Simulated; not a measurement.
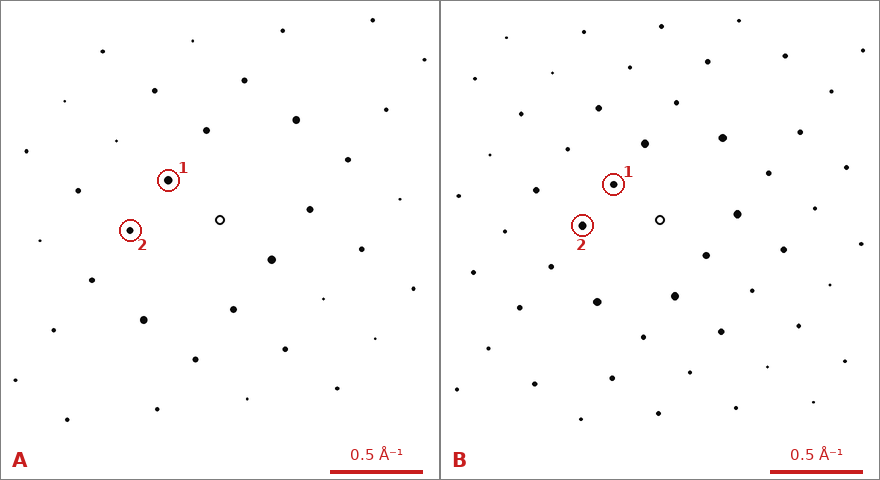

Kinematic electron diffraction patterns (300 kV, B = 0.5 Å², same scale) along [101] of the run's own cell, for the start and the end of one relaxation of HBrO with DFT, PAW plane waves, r2scan. k mesh 8×8×5. The start is a generated model structure, and the relaxation ends in the nearest stationary point of its symmetry, not necessarily the ground state. Spot 1 is -1 0 1 and spot 2 is -1 -1 1 in both.

Start structure:

```
H Br O
1.0
     3.54256    0.00000    0.00000
     0.00000    3.54256    0.00000
     0.00000    0.00000    6.80044
H Br O
2 2 2
Cartesian
  0.0000 1.7713 1.2166
  1.7713 0.0000 5.5838
  0.0000 1.7713 4.2047
  1.7713 0.0000 2.5957
  0.0000 0.0000 0.0000
  1.7713 1.7713 0.0000
```

Which pattern belongs to the start structure, and which to the relaxed one?

B is the start: its cell gives d(1) = 3.142 Å, d(2) = 2.351 Å and an angle of 41.6°. A is the relaxed structure, with d(1) = 2.805 Å (-10.7 %), d(2) = 2.019 Å (-14.1 %) and 44.0°.

Name reflections whose intensity changes strongly on relaxation.

1 -1 -1 goes from 95 to 43 % of the strongest spot; 1 0 -1 goes from 50 to 100 % of the strongest spot; 2 -1 -2 goes from 33 to 18 % of the strongest spot.

Summarise the relaxation behind the change.

The volume changed by +5.7 % to 15.03 Å³ an atom; with the mean shift removed, the atoms moved by up to 1.60 Å relative to the cell; the space group stayed P4/nmm (No. 129); the free energy fell by 1100 meV an atom. Relaxed cell: a = 2.908 Å, b = 2.908 Å, c = 10.669 Å, α = 90.00°, β = 90.00°, γ = 90.00°.

Timing: the run behind this (6 atoms in its input) took 3.3 min of wall time on 2 threads of Arm Neoverse V1, with a peak memory of 0.62 GiB. The command was `dft run input.yaml --threads 2 --pin off --max-ram 2560MiB --backend cpu --events-out ev --progress --plain --runs-dir out`. The host was shared, and the program was a development build.
